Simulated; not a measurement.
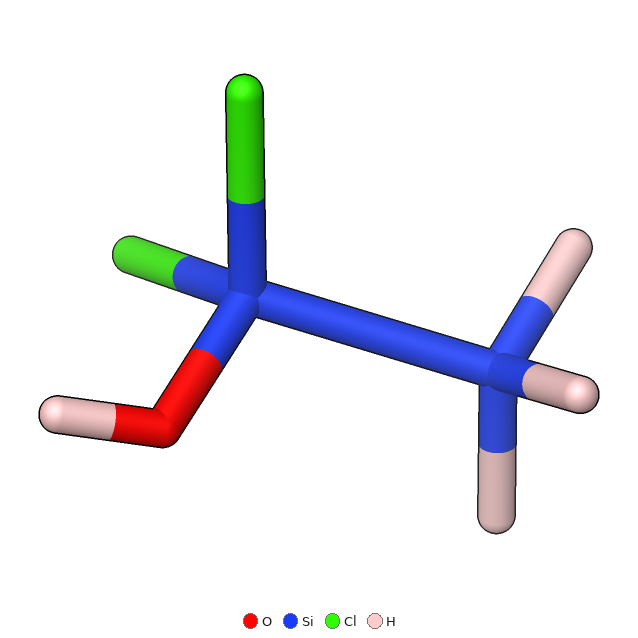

Rendered structure (stick style). Every bond is drawn as one stick, whatever its order.

Computed geometry: PBE0-D4/def2-TZVP optimisation.

Question: Give the formula.

Answer: Cl₂H₄OSi₂, 9 atoms: 2 chlorine, 4 hydrogen, 1 oxygen and 2 silicon.

Question: Name some functional groups or characteristic bonds that it holds.

Answer: Among them: Si–H bond, Si–O bond.

Question: Does it have rings?

Answer: It has no ring.

The parts below concern this one geometry. Atoms keep their numbers from picture to picture.

Geometry

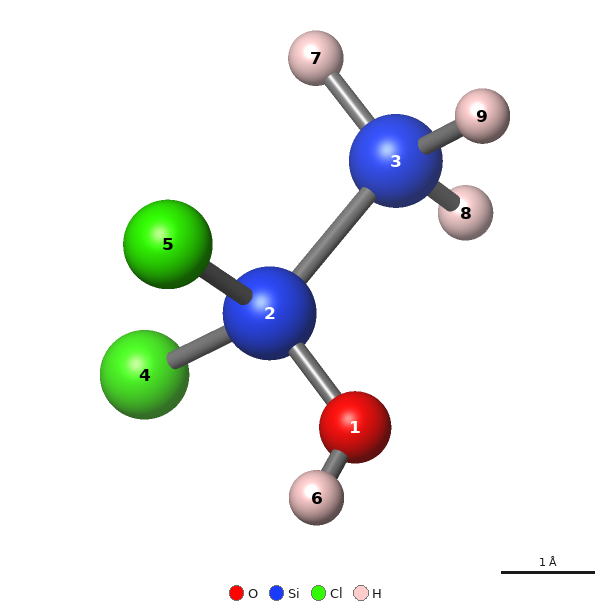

Numbered structure.

Give these bond angles: Si2–O1–H6, O1–Si2–Si3, O1–Si2–Cl4, Si3–Si2–Cl4, Cl4–Si2–Cl5, Si2–Si3–H7, Si2–Si3–H8.

```tsv
angle	degrees
Si2–O1–H6	119.1
O1–Si2–Si3	109.0
O1–Si2–Cl4	110.1
Si3–Si2–Cl4	110.7
Cl4–Si2–Cl5	106.3
Si2–Si3–H7	108.0
Si2–Si3–H8	109.3
```

Levels of theory compared

Program: an electronic-structure code.

Compare HOMO energy (eV), dipole (D), HOMO–LUMO gap (eV) at these levels: B3LYP-D4/def2-TZVPP; PBE-D4/def2-TZVPP; r2SCAN-D4/def2-TZVPP; ωB97M-V/def2-TZVPP.

```tsv
level	HOMO energy (eV)	dipole (D)	HOMO–LUMO gap (eV)
B3LYP-D4/def2-TZVPP	−8.33	0.90	7.87
PBE-D4/def2-TZVPP	−7.33	0.91	6.18
r2SCAN-D4/def2-TZVPP	−7.64	0.94	6.77
ωB97M-V/def2-TZVPP	−10.57	0.91	12.09
```

Vibrations

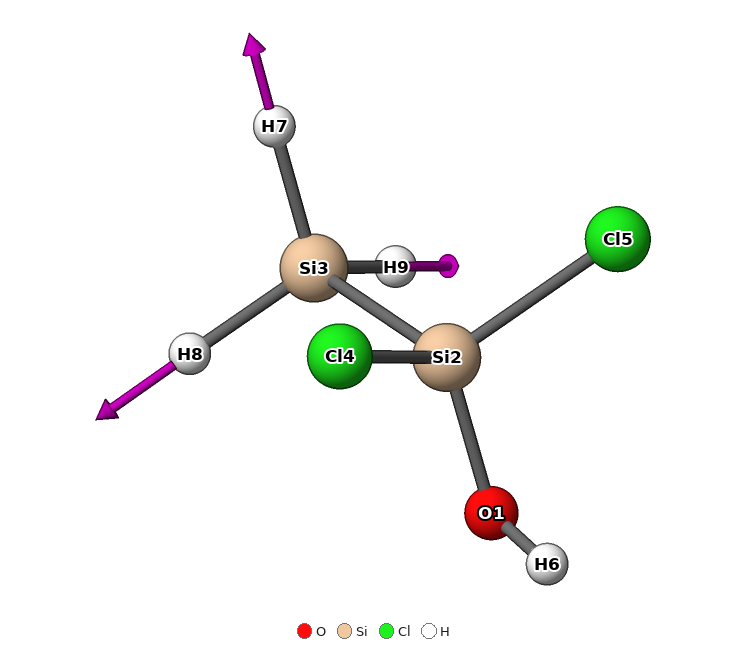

The arrows show one normal mode. Harmonic vibrations computed with RKS PBE0-D4/def2-TZVP at a stationary point of the same level.

Question: Describe the motion.

Answer: Mostly in-phase stretching of 3 Si–H bonds.

Question: Estimate its harmonic wavenumber.

Answer: 2229 cm⁻¹; it is mode 18 of 21 counted from the lowest.

Charges

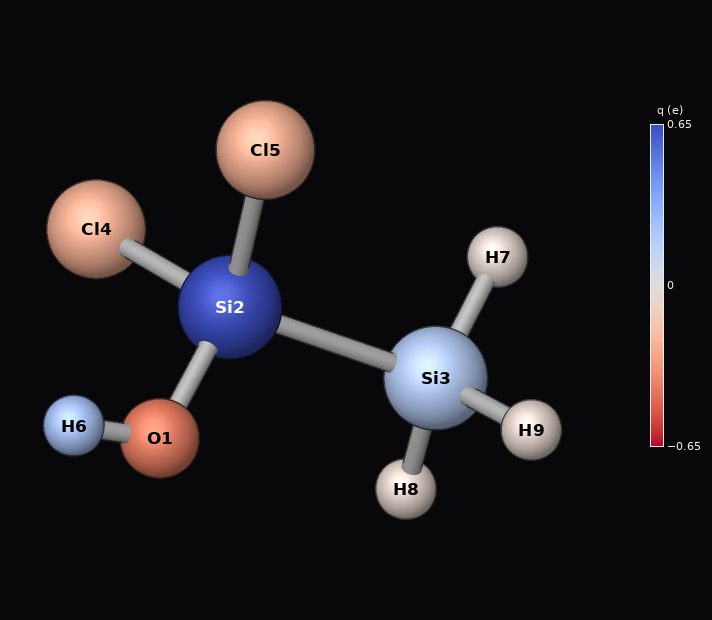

Atoms are coloured by their Mulliken charges. Properties computed with RKS r2SCAN-D4/def2-TZVPP.

Question: Which atom carries the highest charge (most positive or least negative)?

Answer: Si2 (0.64 e).

Question: And the lowest?

Answer: O1 (−0.40 e).

List the Mulliken charges.

| atom | value (e) |
| --- | --- |
| O1 | −0.40 |
| Si2 | 0.64 |
| Si3 | 0.16 |
| Cl4 | −0.24 |
| Cl5 | −0.24 |
| H6 | 0.20 |
| H7 | −0.05 |
| H8 | −0.05 |
| H9 | −0.05 |

Mulliken values depend strongly on the basis set and can even reverse the polarity of a bond.

Wall-clock times with 9 atoms in the input: PBE-D4/def2-TZVPP single point, 2.1 s; r2SCAN-D4/def2-TZVPP single point, 3.7 s; B3LYP-D4/def2-TZVPP single point, 4.3 s; wB97M-V/def2-TZVPP single point, 9 s; PBE0-D4/def2-TZVP relaxation, 23 s; PBE0-D4/def2-TZVP vibrational analysis, 1.8 min. They ran on 4 threads of Intel Xeon at 2.6 GHz. Launch command: `dft run in.yaml --threads 4 --pin off --events-out ev --progress --plain --max-ram 10444MiB`. The times give a sense of scale, and aren't a controlled comparison. The hosts were shared with other jobs. The program was a development build.
